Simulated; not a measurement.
## Geometry relaxation of N2

N2, computed with wB97X-V/def2-SVP, RKS.

Figures and captions count atoms from 1; the log counts them from 0 in places.

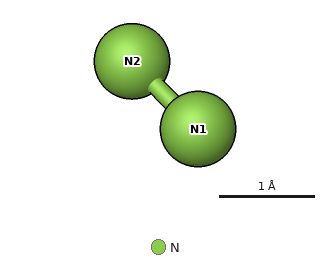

**Figure 1.** The structure as given in the input (ball-and-stick view, seen at an oblique angle; atoms are numbered from 1 in the order of the input). Bond lengths as drawn: N–N 1.12 Å.

**Input**
```yaml
basis:
  gaussian:
    orbitals: def2-SVP
crystal:
  periodic: [false, false, false]
  atoms:
    - {symbol: "N", position_ang: [-0.511700, 1.001300, -0.167900]}
    - {symbol: "N", position_ang: [-0.008400, 0.016500, -0.002800]}
total_charge: 0
hamiltonian:
  xc: {name: wB97X-V}
relax: {}
```

Launched with:
```bash
dft run run.yaml --threads 1 --pin off --max-ram 3480MiB --events-out events.jsonl --progress --plain --runs-dir runs
```

**Output**
```
The last accepted step is kept in runs//last_step.txt (removed where the run ends without a failure and the disk answers)
Functional definition: wB97X-V
  name "wB97X-V"
  parameter omega = 0.3/bohr
  parameter cx = 0.167
  parameter cx1 = 0.603
  parameter cx2 = 1.194
  parameter css0 = 0.556
  parameter css1 = -0.257
  parameter cos0 = 1.219
  parameter cos1 = -1.850
  parameter b = 6.0
  parameter c = 0.01
  exchange = spin_sum(e_x_unif_sr(omega)*poly(b97_u_x, 1 - cx, cx1, cx2)) + cx*exact_x_sr(omega) + exact_x_lr(omega)
  correlation = spin_sum(e_c_pw_same_spin*poly(b97_u_same, css0, css1))
      + integral(e_c_pw_opposite_spin*poly(b97_u_opposite, cos0, cos1)) + vv10(b, c)
317 factors; integrals over basis functions are off by at most 8.8e-5 eV
60 factors; integrals over basis functions are off by at most 8.9e-6 eV
mean field evaluation 1: about -2976.9401 eV, gradient 8.1e0 eV
mean field evaluation 2: about -2977.1011 eV, gradient 2.3e0 eV
mean field evaluation 4: about -2977.1140 eV, gradient 5.9e-2 eV
mean field evaluation 8: about -2977.1137 eV, gradient 2.9e-4 eV
mean field -2977.11371698 eV, -109.4069111389 hartree, gradient 1.8e-5 eV, S^2 0.000000; 0 other end points of the search recorded, 0 dependent functions left out
the calculation of the forces begins
reference -2977.11371648 eV, -109.4069111203 hartree; 7, 7 occupied and 21, 21 virtual orbitals, 317 factors
relax step   1: F+E_penalty+E_count = -2977.11371698 eV  Δ(F+E_penalty+E_count) = +0.000e0 eV  max|allowed force component| = 2.653e0 eV/Å  Δτ_max = 0.0000 Å  (22 SCF iters, accepted)
these checks for a lower state are left out or cut short: starts, cluster_reference, orbital_swaps, neighbouring_geometries, increment
317 factors; integrals over basis functions are off by at most 8.8e-5 eV
60 factors; integrals over basis functions are off by at most 8.9e-6 eV
mean field evaluation 16: about -2977.1418 eV, gradient 6.3e-6 eV
mean field -2977.14181024 eV, -109.4079435471 hartree, gradient 1.7e-5 eV, S^2 0.000000; 0 other end points of the search recorded, 0 dependent functions left out
the calculation of the forces begins
reference -2977.14180974 eV, -109.4079435286 hartree; 7, 7 occupied and 21, 21 virtual orbitals, 317 factors
relax step   2: F+E_penalty+E_count = -2977.14181024 eV  Δ(F+E_penalty+E_count) = -2.809e-2 eV  max|allowed force component| = 6.800e-1 eV/Å  Δτ_max = 0.0120 Å  (22 SCF iters, accepted)
these checks for a lower state are left out or cut short: starts, cluster_reference, orbital_swaps, neighbouring_geometries, increment
317 factors; integrals over basis functions are off by at most 8.8e-5 eV
60 factors; integrals over basis functions are off by at most 8.9e-6 eV
mean field -2977.14356403 eV, -109.4080079978 hartree, gradient 3.0e-5 eV, S^2 0.000000; 0 other end points of the search recorded, 0 dependent functions left out
the calculation of the forces begins
reference -2977.14356353 eV, -109.4080079792 hartree; 7, 7 occupied and 21, 21 virtual orbitals, 317 factors
relax step   3: F+E_penalty+E_count = -2977.14356403 eV  Δ(F+E_penalty+E_count) = -1.754e-3 eV  max|allowed force component| = 2.743e-2 eV/Å  Δτ_max = 0.0024 Å  (21 SCF iters, accepted)
these checks for a lower state are left out or cut short: starts, cluster_reference, orbital_swaps, neighbouring_geometries, increment
317 factors; integrals over basis functions are off by at most 8.8e-5 eV
60 factors; integrals over basis functions are off by at most 8.9e-6 eV
mean field -2977.14356696 eV, -109.4080081052 hartree, gradient 1.3e-5 eV, S^2 0.000000; 0 other end points of the search recorded, 0 dependent functions left out
the calculation of the forces begins
reference -2977.14356645 eV, -109.4080080867 hartree; 7, 7 occupied and 21, 21 virtual orbitals, 317 factors
relax step   4: F+E_penalty+E_count = -2977.14356696 eV  Δ(F+E_penalty+E_count) = -2.923e-6 eV  max|allowed force component| = 2.981e-4 eV/Å  Δτ_max = 0.0001 Å  (17 SCF iters, accepted)
317 factors; integrals over basis functions are off by at most 8.8e-5 eV
60 factors; integrals over basis functions are off by at most 8.9e-6 eV
mean field evaluation 32: about -2976.9503 eV, gradient 8.6e0 eV
```

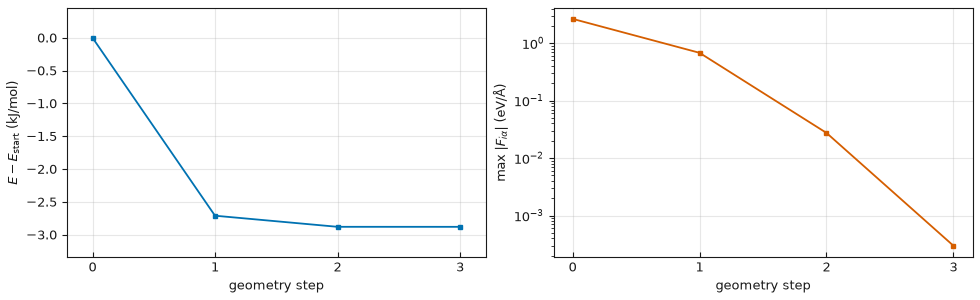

**Figure 2.** Progress of the relaxation, step by step (the first geometry is step 0 here and step 1 in the log). The energy falls by 2.88 kJ/mol in 3 geometry steps. Largest force component: 2.7 eV/Å at the start, 0.0003 eV/Å at the end. The largest moves after the best rigid fit, 0.010 Å, are those of N1 and N2. Distances before and after: N1–N2 1.118 → 1.099 Å. (Atoms are counted from 1 in the order of the input.)

```
mean field -2977.14356696 eV, -109.4080081052 hartree, gradient 1.3e-5 eV, S^2 0.000000; 1 other end points of the search recorded, 0 dependent functions left out
the calculation of the forces begins
reference -2977.14356645 eV, -109.4080080867 hartree; 7, 7 occupied and 21, 21 virtual orbitals, 317 factors
Total energy: -2977.14356645 eV, -109.4080080867 hartree
Atom 0 at    -0.507339     0.992767    -0.166469 Å, force     0.000152    -0.000298     0.000050 eV/Å
Atom 1 at    -0.012761     0.025033    -0.004231 Å, force    -0.000152     0.000298    -0.000050 eV/Å
Dipole moment:     0.000000    -0.000000    -0.000000 e Å
```

**Trajectory as extended XYZ (Å, eV, eV/Å), 4 frames, from step=1 to step=4**
```
2
Properties=species:S:1:pos:R:3:forces:R:3 step=1 energy=-2977.11372
N    -0.5117    1.0013   -0.1679    1.3559  -2.6531   0.4448
N    -0.0084    0.0165   -0.0028   -1.3559   2.6531  -0.4448
2
Properties=species:S:1:pos:R:3:forces:R:3 step=2 energy=-2977.14181
N    -0.5063    0.9908   -0.1661   -0.3475   0.6800  -0.1140
N    -0.0138    0.0270   -0.0046    0.3475  -0.6800   0.1140
2
Properties=species:S:1:pos:R:3:forces:R:3 step=3 energy=-2977.14356
N    -0.5074    0.9928   -0.1665    0.0140  -0.0274   0.0046
N    -0.0127    0.0250   -0.0042   -0.0140   0.0274  -0.0046
2
Properties=species:S:1:pos:R:3:forces:R:3 step=4 energy=-2977.14357
N    -0.5073    0.9928   -0.1665    0.0002  -0.0003   0.0001
N    -0.0128    0.0250   -0.0042   -0.0002   0.0003  -0.0001
```

**Results in brief**

- outcome: converged
- total energy: −109.408008 hartree
- basis functions: 28
- largest force: 0.000 eV/Å
- SCF solution under orbital rotations: stable
- dipole moment: 0.00 D
- hardware: 1 thread of Arm Neoverse V2, 24 GiB of memory available, shared host
- wall time: 3.6 s
- peak memory: 0.085 GiB
